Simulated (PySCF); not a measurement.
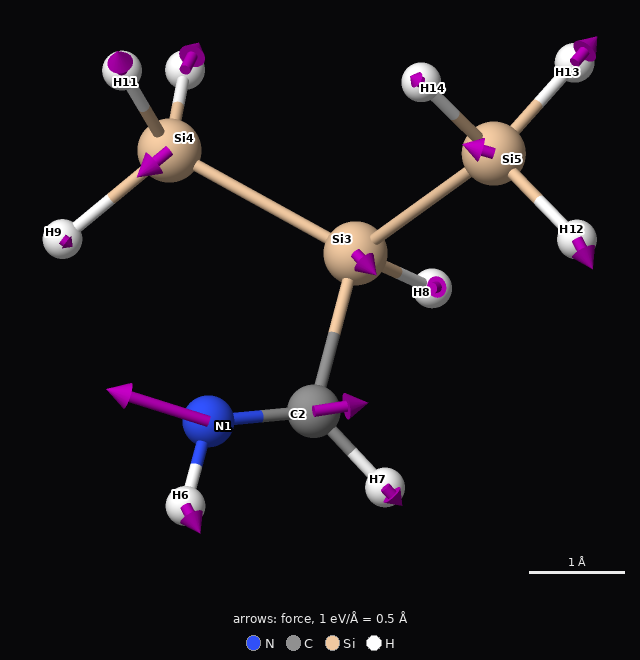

Starting geometry of CH9NSi3 with the computed forces as purple arrows. The picture is a ball-and-stick view, seen at a tilt.

The start comes from GFN2-xTB. Its atoms were then displaced at random by about 0.01 Å.

These are results of PySCF 2.14.0, density-fitted response routines, PBE0-D3(BJ)/def2-SVP geometry optimisation, gas phase, not measurements. 

Q: What follows when this structure is relaxed?

A: It isn't relaxed: the largest force vector, on the N atom, is 2.31 eV/Å. The final displacements have little in common with the starting forces (cosine between the two patterns 0.03). The largest move after the best rigid fit is that of an H atom, 0.56 Å. By element the largest moves are H 0.56 Å, N 0.25 Å, C 0.17 Å, Si 0.14 Å. Among the contacts that change: H–Si 1.449 → 1.498 Å, Si–Si 2.306 → 2.342 Å, C–N 1.245 → 1.273 Å, H–N 1.013 → 1.028 Å. Among the angles between lasting bonds that change: C–N–H 118.1° → 111.6°, Si–Si–Si 118.1° → 111.9°, C–Si–H 104.1° → 109.3°. Among other motions, groups turn about Si–Si by about 25°. The energy falls by 6.03 kcal/mol in 11 geometry steps. The run took 80 s on 1 thread of Arm Neoverse V2, on a shared host.
